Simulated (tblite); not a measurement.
## Relaxed scan of C2H8OSSi

System: C2H8OSSi.
Method: GFN2-xTB relaxed scan under a harmonic restraint, gas phase (tblite 0.8.0).

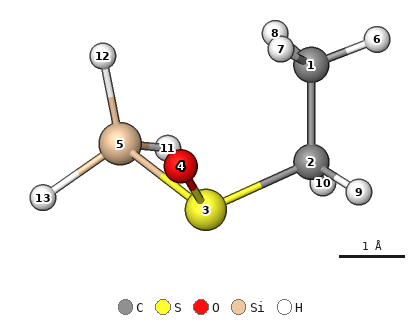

*The structure as given in the input (ball-and-stick view, seen at a tilt; atoms are numbered from 1 in the order of the input).*

## The input
```
{"job": {"xc": "GFN2-xTB", "basis": "xTB", "coordinate": [["t", [4, 1, 3, 2], 0.3333333333333333], ["t", [1, 3, 4, 2], 0.3333333333333333], ["t", [3, 4, 1, 2], 0.3333333333333333]], "kind": "drive"}, "charge": 0, "multiplicity": 1}
C     -1.484401     0.429094    -0.114489
C     -0.802921    -0.397642     0.951192
S      0.631867    -1.355080     0.250963
O      0.164184    -1.923245    -1.038552
Si     1.897965     0.364368    -0.431645
H     -2.478572     0.734164     0.206324
H     -1.583446    -0.177287    -1.015201
H     -0.903375     1.319671    -0.352482
H     -1.478305    -1.156418     1.346389
H     -0.402883     0.192474     1.773033
H      1.831088     1.331259     0.660407
H      1.379728     0.861122    -1.695828
H      3.224683    -0.221993    -0.557840
```

The first line tells a small driver script what to run in tblite; the rest is the geometry in Å.

Run on 1 CPU thread, shared host.

Run as:
```bash
OMP_NUM_THREADS=1 python <driver script> task.json out
```

## Log
```
point  coordinate     E/eV
  0     36.600     -473.02888
  1     27.300     -472.71743
  2     16.400     -472.27658
  3      2.500     -471.80161
  4    -16.300     -472.23695
  5    -27.100     -472.67116
  6    -36.400     -472.97330
  7    -44.400     -473.09244
```

## Summary

```json
{"quantity": "outcome", "value": "converged"}
{"quantity": "wall time", "value": "1.9 s"}
{"quantity": "peak memory", "value": "0.19 GiB"}
```

Hardware used: one thread of Intel Xeon 6975P-C. The machine was shared with other jobs.
